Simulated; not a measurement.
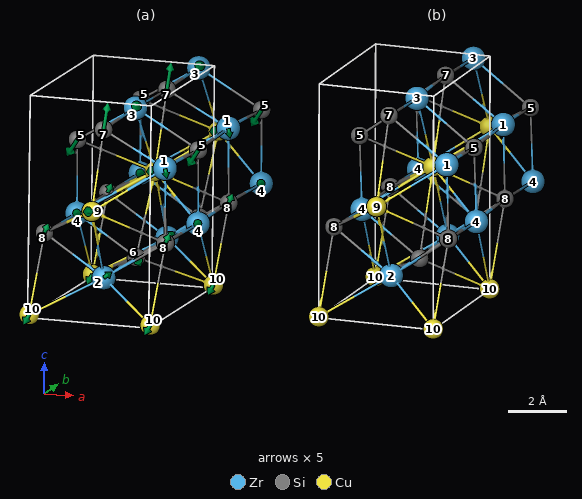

The structure of solid Zr₂CuSi₂ (a generated structure, set up in P1) (coarse preliminary run) before (left) and after (right) a relaxation, at one scale. The green arrows give the displacements (the part carried along by the change of the cell is left out), 5 times their true length.

The picture is a ball-and-stick view of the cell of the calculation, repeated 1 × 2 × 1 with one cell outlined, seen slightly off an axis.

Computed with an electronic-structure code, DFT PBE, scalar-relativistic, plane waves, PAW.

Input file:
```yaml
crystal:
  lattice:
    - [-4.5225287754, -0.0403092339, -0.1084318309]
    - [-0.1257825046, -0.078932799, -5.5783478408]
    - [-0.0698176411, -8.0227207184, -0.1178568105]
  atoms:
    - { symbol: Zr, position: [-0.0124295867, 0.2568235743, 0.6716521749] }
    - { symbol: Zr, position: [0.4990161557, 0.2437250114, 0.159183702] }
    - { symbol: Zr, position: [0.475795226, 0.7616746645, 0.8284271637] }
    - { symbol: Zr, position: [0.0049769019, 0.758292799, 0.3329003816] }
    - { symbol: Si, position: [0.0069719387, 0.7466825889, 0.6674286755] }
    - { symbol: Si, position: [0.5037968101, 0.7468640043, 0.1601426483] }
    - { symbol: Si, position: [0.4862014782, 0.2381940453, 0.8256528628] }
    - { symbol: Si, position: [0.0051660807, 0.2435468062, 0.3386813842] }
    - { symbol: Cu, position: [0.5223536521, -0.0045935092, 0.5033938303] }
    - { symbol: Cu, position: [0.0081513433, 0.0087900154, 0.0125371767] }
basis:
  ecutwfc: 420
kpoints:
  mp_grid: { grid: [6, 4, 4] }
hamiltonian:
  xc: pbe
scf:
  occupations: { method: gaussian, width: 0.2 }
  lower_state_search: "off"
output:
  forces: true
  stress: true
  eigenvalues: true
relax:
  adjacent_minimum: "off"
  f_tol: 0.025
  max_steps: 60
  cell: { stress_tol: 0.25 }
```

Command:
```bash
dft run input.yaml --threads 1 --pin off --max-ram 2560MiB --backend cpu --events-out ev --progress --plain --runs-dir out
```

**What changed between the two?**

The run was cut off at its time limit before the relaxation converged, so the last structure is only a point on the way. Over 2 geometry steps the energy falls by 79.5 meV per atom. The largest force component goes from 1.3 to 0.19 eV/Å. The pressure goes from −2.52 to −0.22 GPa. The largest move relative to the cell is that of Si7, 0.20 Å along [1 1 3]. Largest moves by element: Si 0.20 Å, Zr 0.11 Å, Cu 0.10 Å. Cell: a 4.524 → 4.327 Å (−4.3 %), b 5.580 → 5.337 Å (−4.4 %), c 8.024 → 8.415 Å (+4.9 %), α 88.3° → 87.6°, β 89.0° → 90.3°, γ 87.3° → 90.6°. Volume −4.0 %. Near-neighbour distances that change, for instance: Si7–Cu9 2.952 → 3.255 Å, Si8–Cu10 2.960 → 3.225 Å, Zr3–Cu10 3.231 → 2.972 Å, Zr3–Si7 2.920 → 2.675 Å. The space group stays P1 (No. 1). Cost: 9.3 min on 1 thread of Arm Neoverse N1, on a shared host, peak memory 0.76 GiB.
